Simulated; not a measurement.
# Single-point calculation, with input and output: CmCl₃

The run: single-point calculation of CmCl₃ (4 atoms in the cell). Method and program: DFT, PBE-sol, plane waves, PAW, Ueff = 4 eV on Cm f.

The structure was built on a prototype by a generator; it need not be a known phase.

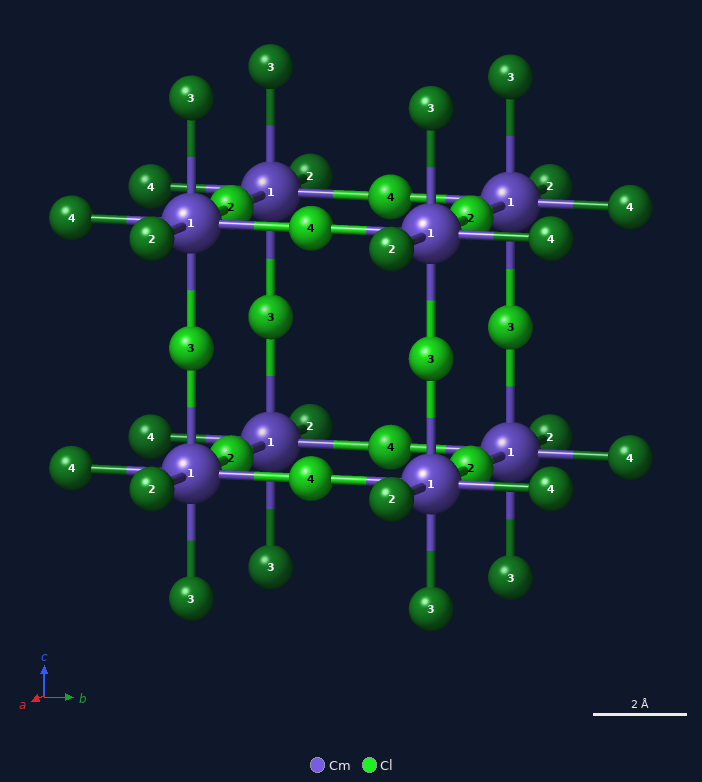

Figure 1. The structure as given in the input (ball-and-stick view of the cell of the calculation, seen slightly off an axis; neighbours outside the cell are drawn fainter; atoms are numbered from 1 in the order of the input). Near neighbours in the crystal (not all of them lie inside the picture): Cm has 6 Cl at 2.72 Å; Cl has 2 Cm at 2.72 Å.

### Input file
```yaml
crystal:
  lattice:
    - [5.4475911898, 0.0, 0.0]
    - [0.0, 5.4475911898, 0.0]
    - [0.0, 0.0, 5.4475911898]
  atoms:
    - { symbol: Cm, position: [0.0, 0.0, 0.0], spin: 7.0 }
    - { symbol: Cl, position: [0.5, 0.0, 0.0] }
    - { symbol: Cl, position: [0.0, 0.0, 0.5] }
    - { symbol: Cl, position: [0.0, 0.5, 0.0] }
basis:
  ecutwfc: 420
  ecutrho_ratio: 4
kpoints:
  mp_grid: { grid: [4, 4, 4] }
hamiltonian:
  xc: PBE-sol
  hubbard: { sites: [{ species: Cm, l: f, u_eff: 4.0 }] }
scf:
  occupations: { method: gaussian, width: 0.05 }
  max_iter: 75
output:
  forces: true
  stress: true
magnetization:
  spin_polarized: true
```

Command:
```bash
dft run input.yaml --threads 2 --pin off --max-ram 3072MiB --backend cpu --events-out ev --progress --plain --runs-dir out
```

### Log
```
Error: YAML parse error: error: line 17 column 7: hamiltonian.xc: unknown variant `PBE-sol`, expected one of `lda`, `lda-pw`, `pw92`, `pbe`, `pbesol`, `rpbe`, `revpbe`, `blyp`, `pbe0`, `revpbe0`, `b3lyp`, `b3lyp5`, `hse06`, `wpbeh`, `hiss`, `lc_wpbe`, `cam_b3lyp`, `hf`, `r2scan`, `r2scanh`, `r2scan0`, `r2scan50`
  --> <input>:17:7
   |
15 |   mp_grid: { grid: [4, 4, 4] }
16 | hamiltonian:
17 |   xc: PBE-sol
   |       ^ hamiltonian.xc: unknown variant `PBE-sol`, expected one of `lda`, `lda-pw`, `pw92`, `pbe`, `pbesol`, `rpbe`, `revpbe`, `blyp`, `pbe0`, `revpbe0`, `b3lyp`, `b3lyp5`, `hse06`, `wpbeh`, `hiss`, `lc_wpbe`, `cam_b3lyp`, `hf`, `r2scan`, `r2scanh`, `r2scan0`, `r2scan50`
18 |   hubbard: { sites: [{ species: Cm, l: f, u_eff: 4.0 }] }
19 | scf:
   |
```

### Outcome

```tsv
quantity	value
outcome	refused by the program
space group (tolerance 0.01 Å)	Pm-3m (221)
hardware	2 CPU threads, shared host
```

A setting was made wrong on purpose: an unknown functional (`hamiltonian.xc`). The program refused the input: “YAML parse error: error: line 17 column 7: hamiltonian.xc: unknown variant `PBE-sol`, expected one of `lda`, `lda-pw`, `pw92`, `pbe`, `pbesol`, `rpbe`, `revpbe`, `blyp`, `pbe0`, `revpbe0`, `b3lyp`, `b3lyp5`, `hse06`, `wpbeh`, `hiss`, `lc_wpbe`, `cam_b3lyp`, `hf`, `r2scan`, `r2scanh`, `r2scan0`, `r2scan50` …”

The run behind this (4 atoms in its input) lasted 0.01 s of wall time on 2 threads (processor not recorded). The program was a development build.
